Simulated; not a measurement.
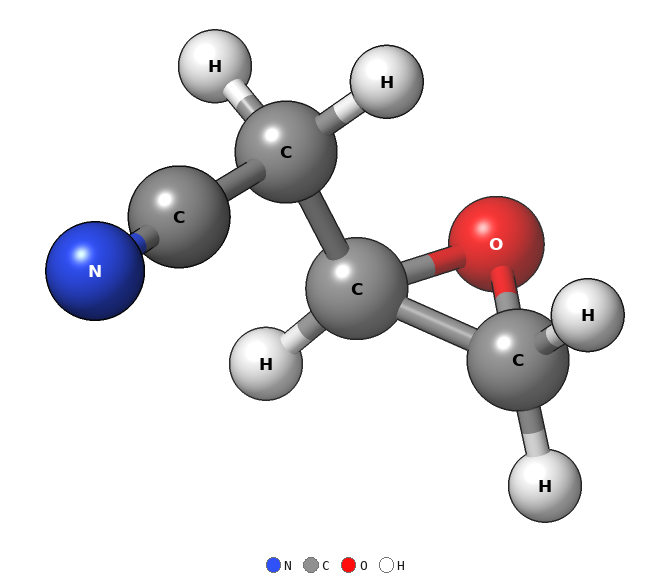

Figure made from data computed with an electronic-structure code.

A ball-and-stick model of a molecule.

The species has charge +1 and is a spin doublet. Geometry: the geometry of the neutral molecule.

Give the formula.

C4H5NO(+), 11 atoms: 4 carbon, 5 hydrogen, 1 nitrogen and 1 oxygen.

How many bonds of each kind are drawn?

5 C–H, 3 C–C, 2 C–O, 1 C–N. Sticks follow a distance rule.

Cost: the PBE-D4/def2-TZVPP run behind this (11 atoms in its input) took 40 s of wall time on 2 threads (processor not recorded). The program was a development build.
